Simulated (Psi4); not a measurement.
**SiH3Br (charge −1): single-point calculation**

SiH3Br, charge −1, multiplicity 2, computed with MP2/aug-cc-pVDZ, UHF (Psi4 1.11).

The geometry is that of the parent species in another charge or spin state. The geometry comes from this level: PBE0-D4/def2-TZVP.

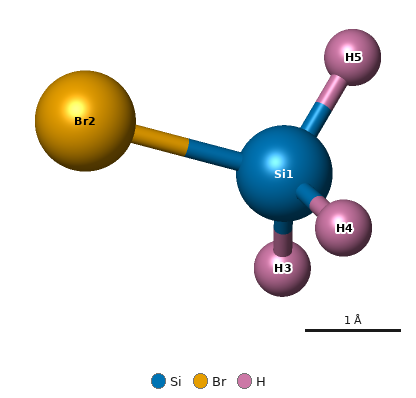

*The structure (ball-and-stick view, seen at a tilt; atoms are numbered from 1 in the order of the input).*

Bond lengths as drawn: Br–Si 2.22 Å and H–Si 1.48 Å.

Input file (calc.inp)
```
memory 1600 mb

molecule {
  -1 2
  Si    -0.147420     0.056100    -0.043220
  Br     1.853020    -0.705130     0.543250
  H     -1.064550    -0.105170     1.107850
  H     -0.625550    -0.731350    -1.202270
  H     -0.015510     1.485560    -0.405610
  symmetry c1
}

set {
  basis           aug-cc-pVDZ
  reference       uhf
  puream          true
  scf_type        df
  num_frozen_docc 14
  maxiter         100
  df_basis_scf    def2-universal-jkfit
}

energy("mp2")
```

Launch command:
```bash
psi4 -n 1 calc.inp calc.out
```

Output
```
Psi4 1.11 release

   => Loading Basis Set <=

    Name: AUG-CC-PVDZ
    Role: ORBITAL
    Keyword: BASIS

         ---------------------------------------------------------
                                   SCF
                              UHF Reference
                        1 Threads,   1525 MiB Core
         ---------------------------------------------------------

  ==> Geometry <==

    Molecular point group: c1
    Full point group: C1

    Geometry (in Angstrom), charge = -1, multiplicity = 2:

       Center              X                  Y                   Z               Mass
    ------------   -----------------  -----------------  -----------------  -----------------
         SI          -1.424672122417     0.542132349242    -0.417671905775    27.976926534650
         BR           0.575767877583    -0.219097650758     0.168798094225    78.918337600000
         H           -2.341802122417     0.380862349242     0.733398094225     1.007825032230
         H           -1.902802122417    -0.245317650758    -1.576721905775     1.007825032230
         H           -1.292762122417     1.971592349242    -0.780061905775     1.007825032230

  Running in c1 symmetry.

  Rotational constants: A =      2.82476  B =      0.14317  C =      0.14317 [cm^-1]
  Rotational constants: A =  84684.03226  B =   4292.02414  C =   4292.02330 [MHz]
  Nuclear repulsion =  150.830234135502508

  Charge       = -1
  Multiplicity = 2
  Electrons    = 53
  Nalpha       = 27
  Nbeta        = 26

  ==> Algorithm <==

  SCF Algorithm Type is DF.
  DIIS enabled.
  MOM disabled.
  Fractional occupation disabled.
  Guess Type is SAD.
  Energy threshold   = 1.00e-08
  Density threshold  = 1.00e-08
  Integral threshold = 1.00e-12

  ==> Primary Basis <==

  Basis Set: AUG-CC-PVDZ
    Blend: AUG-CC-PVDZ
    Number of shells: 40
    Number of basis functions: 90
    Number of Cartesian functions: 95
    Spherical Harmonics?: true
    Max angular momentum: 2

   => Loading Basis Set <=

    Name: DEF2-UNIVERSAL-JKFIT
    Role: JKFIT
    Keyword: DF_BASIS_SCF

  ==> Integral Setup <==

  DFHelper Memory: AOs need 0.031 GiB; user supplied 1.118 GiB.
  SCF_SUBTYPE=INCORE selected. In-core MEM_DF algorithm will be used.
  Using in-core AOs.

  ==> MemDFJK: Density-Fitted J/K Matrices <==

    J tasked:                   Yes
    K tasked:                   Yes
    wK tasked:                   No
    Memory [MiB]:              1144
    Algorithm:                 Core
    Schwarz Cutoff:           1E-12
    Mask sparsity (%):       0.0000
    Fitting Condition:        1E-10

   => Auxiliary Basis Set <=

  Basis Set: DEF2-UNIVERSAL-JKFIT
    Blend: DEF2-UNIVERSAL-JKFIT
    Number of shells: 116
    Number of basis functions: 448
    Number of Cartesian functions: 586
    Spherical Harmonics?: true
    Max angular momentum: 5

  Minimum eigenvalue in the overlap matrix is 4.0001896185E-04.
  Reciprocal condition number of the overlap matrix is 5.3082255300E-05.
    Using symmetric orthogonalization.

  ==> Pre-Iterations <==

  SCF Guess: Superposition of Atomic Densities via on-the-fly atomic UHF (no occupation information).

   -------------------------
    Irrep   Nso     Nmo
   -------------------------
     A         90      90
   -------------------------
    Total      90      90
   -------------------------

  ==> Iterations <==

                           Total Energy        Delta E     RMS |[F,P]|

   @DF-UHF iter SAD: -2861.10266359183379   -2.86110e+03   0.00000e+00
   @DF-UHF iter   1: -2862.87293094613460   -1.77027e+00   6.54496e-03 ADIIS/DIIS
   @DF-UHF iter   2: -2863.02178697421414   -1.48856e-01   2.73338e-03 ADIIS/DIIS
   @DF-UHF iter   3: -2863.05151597661825   -2.97290e-02   4.10295e-04 ADIIS/DIIS
   @DF-UHF iter   4: -2863.05830349673079   -6.78752e-03   2.64525e-04 ADIIS/DIIS
   @DF-UHF iter   5: -2863.06283692430770   -4.53343e-03   1.50184e-04 ADIIS/DIIS
   @DF-UHF iter   6: -2863.06545135291572   -2.61443e-03   9.89961e-05 DIIS
   @DF-UHF iter   7: -2863.06702089340251   -1.56954e-03   7.51508e-05 DIIS
   @DF-UHF iter   8: -2863.06837223891080   -1.35135e-03   6.12990e-05 DIIS
   @DF-UHF iter   9: -2863.07003082478059   -1.65859e-03   4.69588e-05 DIIS
   @DF-UHF iter  10: -2863.07008937588762   -5.85511e-05   3.38970e-05 DIIS
   @DF-UHF iter  11: -2863.07053143848316   -4.42063e-04   2.63780e-05 DIIS
   @DF-UHF iter  12: -2863.07057030310580   -3.88646e-05   6.12842e-06 DIIS
   @DF-UHF iter  13: -2863.07057480423555   -4.50113e-06   3.96840e-06 DIIS
   @DF-UHF iter  14: -2863.07057522892728   -4.24692e-07   8.96446e-07 DIIS
   @DF-UHF iter  15: -2863.07057525348682   -2.45595e-08   2.32949e-07 DIIS
   @DF-UHF iter  16: -2863.07057525642631   -2.93949e-09   8.74457e-08 DIIS
   @DF-UHF iter  17: -2863.07057525663049   -2.04182e-10   3.56201e-08 DIIS
   @DF-UHF iter  18: -2863.07057525665641   -2.59206e-11   8.63302e-09 DIIS
  Energy and wave function converged.

  ==> Post-Iterations <==

   @Spin Contamination Metric:   4.410238195E-04
   @S^2 Expected:                7.500000000E-01
   @S^2 Observed:                7.504410238E-01
   @S   Expected:                5.000000000E-01
   @S   Observed:                5.000000000E-01

    Orbital Energies [Eh]
    ---------------------

    Alpha Occupied:

       1A   -489.945997     2A    -68.697086     3A    -65.083298
       4A    -58.439734     5A    -58.438979     6A    -58.438979
       7A     -9.735168     8A     -7.346500     9A     -7.340954
      10A     -7.340954    11A     -6.043216    12A     -4.149304
      13A     -4.147465    14A     -4.147465    15A     -3.082421
      16A     -3.080006    17A     -3.080006    18A     -3.074171
      19A     -3.074171    20A     -0.904672    21A     -0.600162
      22A     -0.386498    23A     -0.386496    24A     -0.374320
      25A     -0.300462    26A     -0.300461    27A      0.033279

    Alpha Virtual:

      28A      0.139222    29A      0.148445    30A      0.148445
      31A      0.182944    32A      0.182944    33A      0.193804
      34A      0.238835    35A      0.238835    36A      0.248684
      37A      0.278769    38A      0.308057    39A      0.308058
      40A      0.354499    41A      0.354499    42A      0.354734
      43A      0.395418    44A      0.458093    45A      0.458094
      46A      0.482902    47A      0.482902    48A      0.491586
      49A      0.534013    50A      0.567276    51A      0.576200
      52A      0.576201    53A      0.643303    54A      0.643305
      55A      0.660479    56A      0.660480    57A      0.693984
      58A      0.707653    59A      0.707653    60A      0.732858
      61A      0.795593    62A      0.795594    63A      0.817932
      64A      0.886285    65A      0.933039    66A      0.933041
      67A      1.031265    68A      1.096295    69A      1.096296
      70A      1.119975    71A      1.119976    72A      1.138721
      73A      1.319749    74A      1.368534    75A      1.368534
      76A      1.454311    77A      1.454311    78A      1.487420
      79A      1.499870    80A      1.499871    81A      1.610773
      82A      1.910362    83A      2.018246    84A      2.018248
      85A      2.114063    86A      2.229864    87A      2.229867
      88A      2.289141    89A      2.443903    90A      2.443910

    Beta Occupied:

       1A   -489.945932     2A    -68.696323     3A    -65.083247
       4A    -58.439569     5A    -58.438956     6A    -58.438956
       7A     -9.735020     8A     -7.346141     9A     -7.340892
      10A     -7.340892    11A     -6.041618    12A     -4.148810
      13A     -4.146775    14A     -4.146775    15A     -3.082254
      16A     -3.079887    17A     -3.079887    18A     -3.074135
      19A     -3.074135    20A     -0.903255    21A     -0.595925
      22A     -0.386158    23A     -0.386156    24A     -0.372231
      25A     -0.300193    26A     -0.300193

    Beta Virtual:

      27A      0.142842    28A      0.154072    29A      0.165875
      30A      0.165875    31A      0.201398    32A      0.201398
      33A      0.209981    34A      0.240706    35A      0.240706
      36A      0.261000    37A      0.282195    38A      0.309180
      39A      0.309181    40A      0.358068    41A      0.359542
      42A      0.359542    43A      0.400790    44A      0.460637
      45A      0.460638    46A      0.487637    47A      0.487638
      48A      0.497222    49A      0.538406    50A      0.570587
      51A      0.579070    52A      0.579071    53A      0.645097
      54A      0.645099    55A      0.663142    56A      0.663142
      57A      0.697402    58A      0.710158    59A      0.710159
      60A      0.734871    61A      0.798886    62A      0.798886
      63A      0.821437    64A      0.889247    65A      0.935180
      66A      0.935182    67A      1.033627    68A      1.098332
      69A      1.098332    70A      1.121010    71A      1.121011
      72A      1.139245    73A      1.319965    74A      1.368739
      75A      1.368739    76A      1.455025    77A      1.455025
      78A      1.488368    79A      1.499664    80A      1.499665
      81A      1.611867    82A      1.910217    83A      2.018262
      84A      2.018264    85A      2.113953    86A      2.229500
      87A      2.229503    88A      2.289630    89A      2.444198
      90A      2.444205

    Final Occupation by Irrep:
              A
    DOCC [    26 ]
    SOCC [     1 ]
    NA   [    27 ]
    NB   [    26 ]

  @DF-UHF Final Energy: -2863.07057525665641

   => Energetics <=

    Nuclear Repulsion Energy =            150.8302341355025078
    One-Electron Energy =               -4291.9716343002764916
    Two-Electron Energy =                1278.0708249081171743
    Total Energy =                      -2863.0705752566564115

  UHF NO Occupations:
  HONO-2 :   25  A 1.9999278
  HONO-1 :   26  A 1.9999278
  HONO-0 :   27  A 1.0000000
  LUNO+0 :   28  A 0.0000722
  LUNO+1 :   29  A 0.0000722
  LUNO+2 :   30  A 0.0000581
  LUNO+3 :   31  A 0.0000168

Computation Completed

Properties will be evaluated at   0.000000,   0.000000,   0.000000 [a0]

Properties computed using the SCF density matrix

 Multipole Moments:

 ------------------------------------------------------------------------------------
     Multipole            Electronic (a.u.)      Nuclear  (a.u.)        Total (a.u.)
 ------------------------------------------------------------------------------------

 L = 1.  Multiply by 2.5417464519 to convert [e a0] to [Debye]
 Dipole X            :         14.6937514          -10.0739417            4.6198097
 Dipole Y            :         -5.5914342            3.8334458           -1.7579884
 Dipole Z            :          4.3077805           -2.9533757            1.3544048
 Magnitude           :                                                    5.1251905

 ------------------------------------------------------------------------------------

	total time  =          4 seconds =       0.07 minutes

  //>>>>>>>>>>>>>>>>>>>>>>>>>>>>>>>>>>>//
  //               DFMP2               //
  //<<<<<<<<<<<<<<<<<<<<<<<<<<<<<<<<<<<//

   => Loading Basis Set <=

    Name: (AUG-CC-PVDZ AUX)
    Role: RIFIT
    Keyword: DF_BASIS_MP2

	 --------------------------------------------------------
	                          DF-MP2
	      2nd-Order Density-Fitted Moller-Plesset Theory
	              UMP2 Wavefunction,   1 Threads

	 --------------------------------------------------------

	 --------------------------------------------------------
	                 NBF =    90, NAUX =   291
	 --------------------------------------------------------
	   CLASS    FOCC     OCC    AOCC    AVIR     VIR    FVIR
	   ALPHA      14      27      13      63      63       0
	    BETA      14      26      12      64      64       0
	 --------------------------------------------------------

	-----------------------------------------------------------
	 ==================> DF-MP2 Energies <====================
	-----------------------------------------------------------
	 Reference Energy          =   -2863.0705752566564115 [Eh]
	 Singles Energy            =      -0.0000000000000000 [Eh]
	 Same-Spin Energy          =      -0.0600272888086667 [Eh]
	 Opposite-Spin Energy      =      -0.1959368048319204 [Eh]
	 Correlation Energy        =      -0.2559640936405871 [Eh]
	 Total Energy              =   -2863.3265393502970255 [Eh]
	-----------------------------------------------------------
	 ================> DF-SCS-MP2 Energies <==================
	-----------------------------------------------------------
	 SCS Same-Spin Scale       =       0.3333333333333333 [-]
	 SCS Opposite-Spin Scale   =       1.2000000000000000 [-]
	 SCS Same-Spin Energy      =      -0.0200090962695556 [Eh]
	 SCS Opposite-Spin Energy  =      -0.2351241657983045 [Eh]
	 SCS Correlation Energy    =      -0.2551332620678600 [Eh]
	 SCS Total Energy          =   -2863.3257085187242410 [Eh]
	-----------------------------------------------------------

	total time  =          1 seconds =       0.02 minutes

    Psi4 run time: 0:00:04.70
```

Key numbers

- outcome: converged
- total energy: −2863.326539 hartree
- SCF energy: −2863.070575 hartree
- MP2 energy: −2863.326539 hartree
- correlation energy: −0.255964 hartree
- basis functions: 90
- ⟨S²⟩: 0.750
- hardware: 1 thread of Intel Xeon @ 2.70GHz, 189 GiB of memory available, shared host
- wall time: 6.3 s
- peak memory: 0.33 GiB

Remarks

Also noted for this run: unbound anion.
